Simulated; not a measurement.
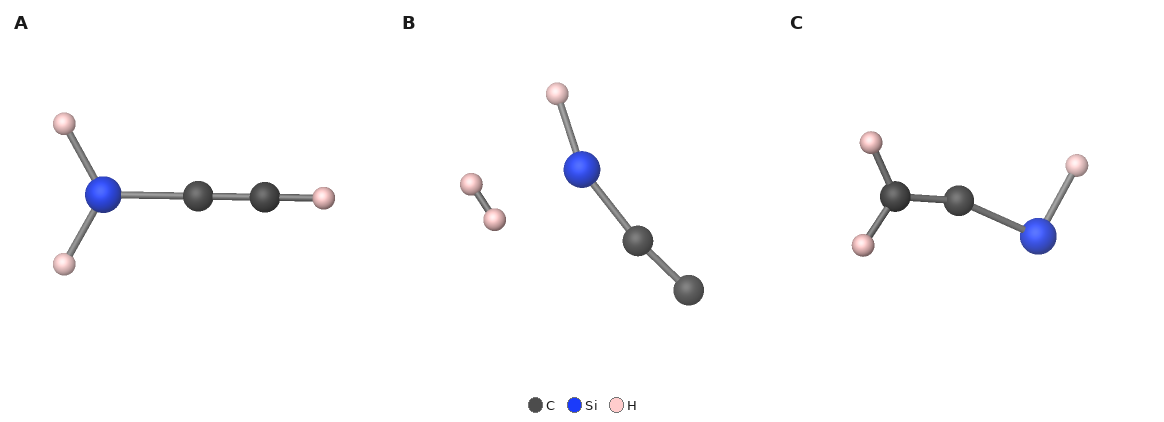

3 stationary structures of one formula. Charge +1, singlet. Geometries: PBE-D4/def2-SVP. Electronic energies: PBE-D4/def2-SVP, without zero-point energy. No frequency run is at hand to confirm each as a minimum.

### Rank them by energy, lowest first.

A is lowest (C2v); C lies 44.3 kJ/mol above it (Cs), B lies 449.7 kJ/mol above it.

Cost: 3 timed runs behind this (inputs of 6 atoms) took 3.3 to 23 s of wall time each, on 2 threads of Arm Neoverse V1. The hosts were shared, and the program was a development build.
